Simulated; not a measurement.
# CaZrN2: one candidate of a structure search

The task: take a trial cell of CaZrN2 to zero force and stress.

Program: an electronic-structure code. Level of theory: DFT PBE, scalar-relativistic, plane waves, PAW. These are calculated values, not measurements.

### 1 The starting structure

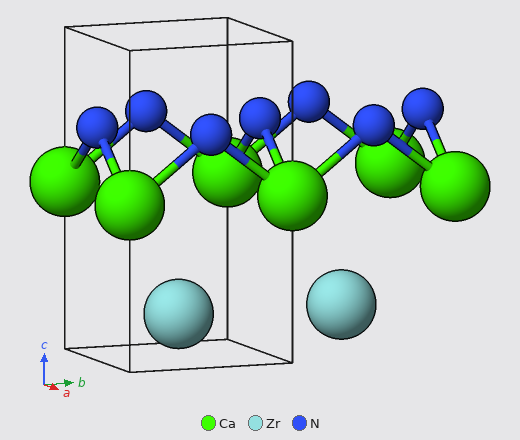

Start, viewed slightly off an axis; calcium green, zirconium light teal, nitrogen blue. 1×2×1 cells are drawn. Atoms on the faces are drawn again on the opposite ones.

Coordinates:

```cif
data_structure
_symmetry_space_group_name_H-M 'P 1'
_symmetry_Int_Tables_number 1
_cell_length_a 3.3456
_cell_length_b 3.3456
_cell_length_c 6.2097
_cell_angle_alpha 90.000
_cell_angle_beta 90.000
_cell_angle_gamma 90.000
_cell_volume 69.51
loop_
_atom_site_label
_atom_site_type_symbol
_atom_site_fract_x
_atom_site_fract_y
_atom_site_fract_z
_atom_site_occupancy
Ca1 Ca 0.00000 0.00000 0.51944 1
Zr1 Zr 0.50000 0.50000 0.13042 1
N1 N 0.50000 0.00000 0.72400 1
N2 N 0.00000 0.50000 0.72400 1
```

The cell is invented: random cell by space group and Wyckoff sites (P4mm, No. 99). Lengths come from tabulated atomic sizes and are only a guess.

### 2 Probe: one point on a coarse mesh

File input.yaml:

```yaml
crystal:
  lattice:
    - [3.34560253, 0.0, 0.0]
    - [0.0, 3.34560253, 0.0]
    - [0.0, 0.0, 6.20973581]
  atoms:
    - { symbol: Ca, position: [0.0, 0.0, 0.51944052] }
    - { symbol: Zr, position: [0.5, 0.5, 0.13042167] }
    - { symbol: "N", position: [0.5, 0.0, 0.72400402] }
    - { symbol: "N", position: [0.0, 0.5, 0.72400402] }
basis:
  ecutwfc: 420
kpoints:
  mp_grid: { grid: [6, 6, 4] }
hamiltonian:
  xc: pbe
scf:
  occupations: { method: gaussian, width: 0.1 }
  lower_state_search: "off"
output:
  forces: true
  stress: true
  eigenvalues: true
```

The run is started by

```sh
$ dft run input.yaml --threads 1 --pin off --max-ram 2560MiB --backend cpu --events-out ev --progress --plain --runs-dir out
```

The log of the run, shortened:

```text
Warning: RAYON_NUM_THREADS=1 ignored (pool sized by the plan → 1); use --threads N
[...]
Pseudopotentials: kind: paw
Pseudopotential: Ca, paw, valence charge 10, recommended cutoff 420 eV (normal), Ca.paw
Pseudopotential: Zr, paw, valence charge 12, recommended cutoff 420 eV (normal), Zr.paw
Pseudopotential: N, paw, valence charge 5, recommended cutoff 420 eV (normal), N.paw
Functional definition: PBE
[...]
Crystal: 4 atoms, lattice volume = 69.506 Å³
Basis set: ecut = 420 eV, 1365 PW (Γ), exchange–correlation on 48×48×90 points (8 copies of the dense FFT grid, shifted against one another)
Bands: 20, of which v1, the nominal top of the filled ones, is band 16 counted from 1 (15 counted from 0)
Symmetry: 8 space group operations
[...]
Entropy (-TS):   -0.024904 eV (-6.226 meV/atom)
Fermi energy:    8.687539 eV
[...]
--- Forces (eV/Å), atoms counted from 1 ---
  atom   1  Ca    -0.00000000     0.00000000    -3.11560528
  atom   2  Zr     0.00000000     0.00000000    -4.52883488
  atom   3  N      0.00000000     0.00000000     3.82212419
  atom   4  N     -0.00000000     0.00000000     3.82212419
[...]
--- Stress (GPa, compression-positive) ---
        6.044722       0.000000      -0.000000
        0.000000       6.044722       0.000000
       -0.000000       0.000000       0.181253
  P = ⅓ Tr σ = 4.0902 GPa (40.902 kbar)
--- Band table (eV; the first three rows and the last of 30) ---
  k-point 0: bands = ["-41.0650", "-29.3952", "-19.2003", "-18.7632", "-18.7632", "-11.1401", "-10.4989", "-10.4989", "-5.0056", "-2.0833", "4.9762", "5.7072", "5.8054", "5.8054", "7.4552", "8.1039", "8.7931", "10.4715", "10.4715", "10.8017"]
[...]
```

Wall time 5 s (1 thread of Intel Xeon Platinum 8259CL at 2.50GHz (Skylake/Cascade Lake), shared host); peak memory 0.42 GiB.

Read-out: pressure 4.1 GPa, largest force 4.53 eV/Å, gap on this mesh none (metal). A guess like this is first relaxed loosely on the coarse mesh.

[end of part 1 of 3]
